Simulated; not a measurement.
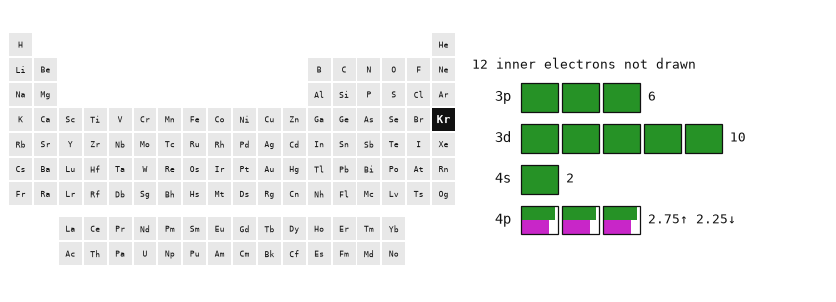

Figure 1. Left, the place of krypton in the periodic table; right, the outer shells as the input fills them: a box for each of the 2l + 1 orbitals, shaded by the share of the shell that is filled, up spin in the upper half and down spin in the lower, with the electron count at the right.

**Atomic calculation for Kr⁺**

System: Kr⁺ (Z = 36, 35 electrons) in the configuration [Ar] 3d10 4s2 4p5 (4p: 2.75 up, 2.25 down).
Method: non-relativistic Kohn-Sham, PBE, spin-polarised, spherical densities, point nucleus (the in-house radial solver).

The input:
```
Z 36
configuration [Ar] 3d10 4s2 4p2.75 4p2.25
relativity non-relativistic
functional pbe,pbe
spin polarised
nucleus point
```

Energies in input and log are in hartree, lengths in bohr.

Hardware: 1 CPU thread, shared host.

The program's output:
```
1s      1   1.0000        -511.23646470
2s      1   1.0000         -66.81424277
2p      1   3.0000         -60.48356135
3s      1   1.0000          -9.78395838
3p      1   3.0000          -7.53372611
3d      1   5.0000          -3.49997526
4s      1   1.0000          -1.22160419
4p      1   2.7500          -0.72627726
1s      2   1.0000        -511.23507219
2s      2   1.0000         -66.81346586
2p      2   3.0000         -60.48221725
3s      2   1.0000          -9.78219746
3p      2   3.0000          -7.53173423
3d      2   5.0000          -3.49759434
4s      2   1.0000          -1.20513460
4p      2   2.2500          -0.71035659
Etot -2752.892083783824
Ekin 2751.347194031421
Encl -6566.233107631582
Eh 1156.7734161810429
Exc -94.7795863647061
err 5.4041618809708286e-09
it 14
```

Orbitals:

| orbital | occupation | energy (eV) | ⟨r⟩ (bohr) | outer maximum (bohr) |
| --- | --- | --- | --- | --- |
| 1s up | 1 | −13911.5 | 0.04245 | 0.0280 |
| 1s down | 1 | −13911.4 | 0.04245 | 0.0280 |
| 2s up | 1 | −1818.1 | 0.1878 | 0.158 |
| 2s down | 1 | −1818.1 | 0.1878 | 0.158 |
| 2p up | 3 | −1645.8 | 0.1619 | 0.125 |
| 2p down | 3 | −1645.8 | 0.1619 | 0.125 |
| 3s up | 1 | −266.235 | 0.5414 | 0.477 |
| 3s down | 1 | −266.187 | 0.5414 | 0.477 |
| 3p up | 3 | −205.003 | 0.5453 | 0.467 |
| 3p down | 3 | −204.949 | 0.5452 | 0.468 |
| 3d up | 5 | −95.239 | 0.5536 | 0.411 |
| 3d down | 5 | −95.174 | 0.5533 | 0.411 |
| 4s up | 1 | −33.242 | 1.566 | 1.36 |
| 4s down | 1 | −32.793 | 1.567 | 1.35 |
| 4p up | 2.75 | −19.763 | 1.833 | 1.53 |
| 4p down | 2.25 | −19.330 | 1.839 | 1.53 |

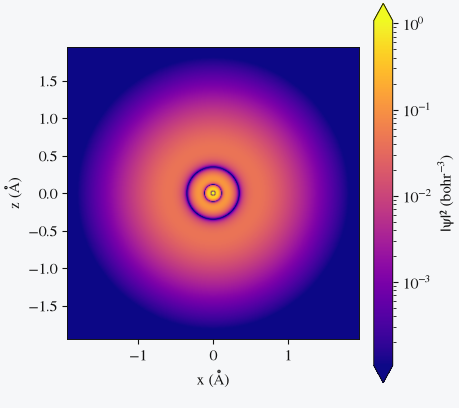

Figure 2. One occupied orbital of up spin is shown. In the xz plane through the nucleus, the colour gives |ψ|² on a logarithmic scale. (1 bohr = 0.529 Å.) The radial function comes from the spherical calculation and is multiplied by a real spherical harmonic; the overall sign is chosen so that the largest lobe of P(r) is positive. It is 4s of up spin. It has no angular node and 3 radial nodes, at r = 0.0550, 0.222 and 0.656 bohr; only the outer 2 can be made out at this scale. The outermost maximum of P² lies at 1.36 bohr, ⟨r⟩ = 1.57 bohr, 90 % of the charge lies within 2.31 bohr, and the eigenvalue is −33.2 eV, with 1 electron in the shell for this spin.

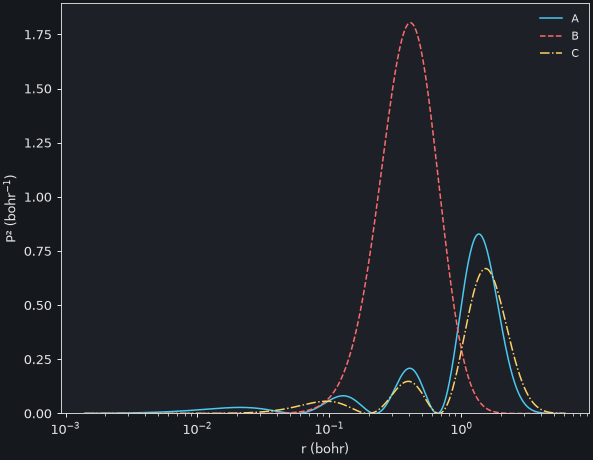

Figure 3. The radial probability densities P² of 4s up, 3d up and 4p up. A is 4s up; B is 3d up; C is 4p up. 3d up: outer maximum at 0.411 bohr, ⟨r⟩ = 0.554 bohr, 0 nodes, eigenvalue −95.2 eV; 4s up: outer maximum at 1.36 bohr, ⟨r⟩ = 1.57 bohr, 3 nodes, eigenvalue −33.2 eV; 4p up: outer maximum at 1.53 bohr, ⟨r⟩ = 1.83 bohr, 2 nodes, eigenvalue −19.8 eV.

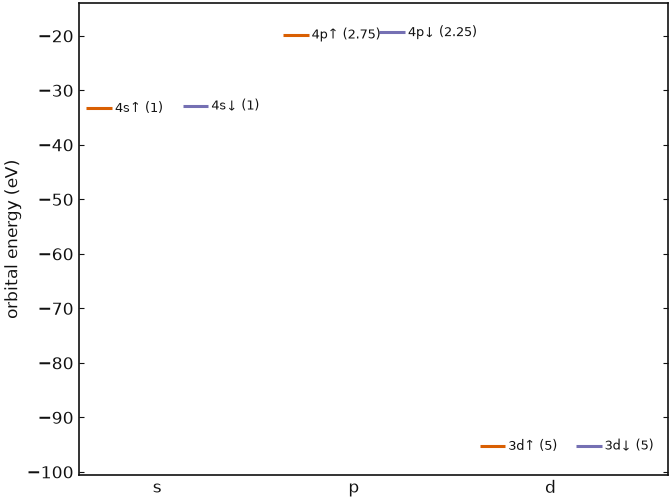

Figure 4. The outer levels are drawn by angular momentum (occupations in brackets, up spins at the left of each column and down spins at the right). The highest occupied level is 4p down at −19.3 eV. The highest 4 occupied levels, from the top down, are 4p down (−19.3 eV), 4p up (−19.8 eV), 4s down (−32.8 eV), 4s up (−33.2 eV). The largest exchange splitting (down less up) among the shells drawn in both spins is that of 4s, 0.448 eV.

Summary:

```
                       quantity               value
                        outcome           converged
                   total energy  −2752.8921 hartree
                 kinetic energy   2751.3472 hartree
        electron–nucleus energy  −6566.2331 hartree
                 Hartree energy   1156.7734 hartree
    exchange–correlation energy  −94.779586 hartree
radius at density 0.001 e/bohr³           3.74 bohr
                 SCF iterations                  14
```

Time and hardware: the run behind this needed 0.2 s of wall time on one thread (processor not recorded).
